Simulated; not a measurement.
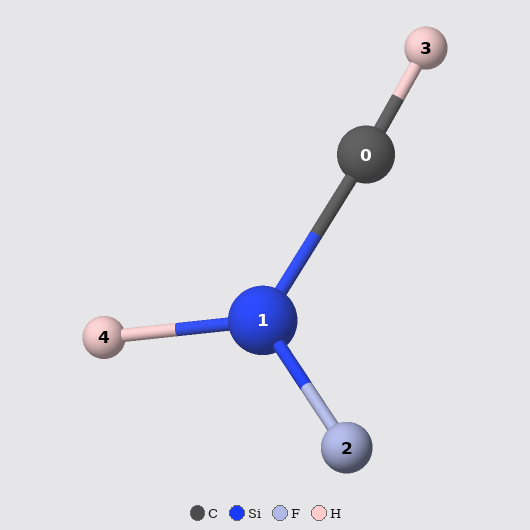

The picture shows the input geometry. Atoms are numbered from 0, in the order of the input.

Input:

```yaml
crystal:
  periodic: [false, false, false]
  atoms:
    - {symbol: C, position_ang: [-1.052582, -0.585260, -0.296887]}
    - {symbol: Si, position_ang: [0.598446, 0.303385, 0.172467]}
    - {symbol: F, position_ang: [0.658839, 2.013251, -0.090419]}
    - {symbol: H, position_ang: [-2.069408, -1.186434, -0.564124]}
    - {symbol: H, position_ang: [1.864705, -0.544941, 0.778962]}
basis:
  gaussian: {orbitals: def2-SVP}
total_charge: 1
hamiltonian: {xc: pbe, dispersion: d4}
relax: {f_tol: 0.03, max_steps: 250}
```

It was started with:

```sh
dft run in.yaml --threads 2 --pin off --events-out ev --progress --plain --max-ram 4352MiB
```

Result (its end):

```
mean field -11638.38052495 eV, -427.7025955141 hartree, gradient 1.5e-5 eV, S^2 0.000000; 2 other end points of the search recorded, 0 dependent functions left out
the calculation of the forces begins
reference -11638.38054972 eV, -427.7025964247 hartree; 15, 15 occupied and 41, 41 virtual orbitals, 618 factors
Total energy: -11638.43871236 eV, -427.7047338621 hartree
Atom 0 at    -0.891935    -0.567831    -0.422534 Å, force    -0.002879    -0.002164    -0.001735 eV/Å
Atom 1 at     0.515651     0.259682     0.232488 Å, force     0.002369     0.002272     0.000464 eV/Å
Atom 2 at     0.571470     1.820918    -0.097622 Å, force    -0.000407    -0.006534     0.001401 eV/Å
Atom 3 at    -1.900198    -1.024076    -0.422790 Å, force     0.002025     0.002870     0.000611 eV/Å
Atom 4 at     1.705012    -0.488691     0.710456 Å, force    -0.001108     0.003556    -0.000741 eV/Å
Dipole moment:    -0.225173    -0.745355     0.195769 e Å
```

Timing: the run behind this (5 atoms in its input) needed 16 s (wall time) on 2 threads of Arm Neoverse V2. The host was shared, so the time is rough. The program was a development build.
